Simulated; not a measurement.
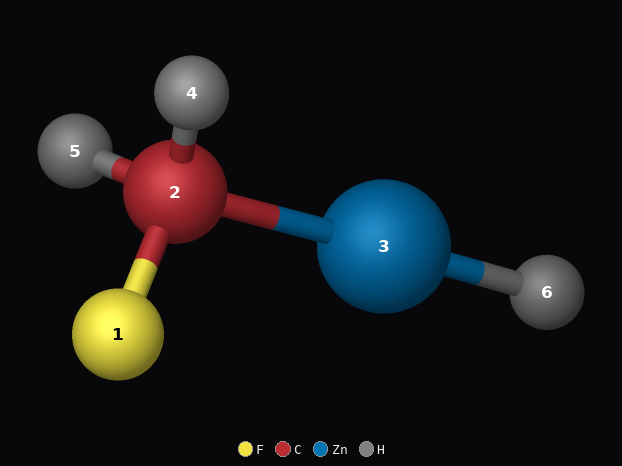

Numbered structure. Computed geometry: PBE0-D4/def2-TZVP optimisation. No frequency run is at hand to confirm it as a minimum.

Describe the coordination of atom 2.

Answer. C2 has 4 neighbours (F1 at 1.40, Zn3 at 1.97, H4 at 1.10, H5 at 1.10 Å); the arrangement is tetrahedral.

How are the neighbours of atom 3 arranged?

Answer. Zn3 has 2 neighbours (C2 at 1.97, H6 at 1.54 Å); the arrangement is linear.

Timing: the PBE0-D4/def2-TZVP relaxation behind this (6 atoms in its input) took 23 s of wall time on 2 threads of Arm Neoverse V1. The host was shared, and the program was a development build.
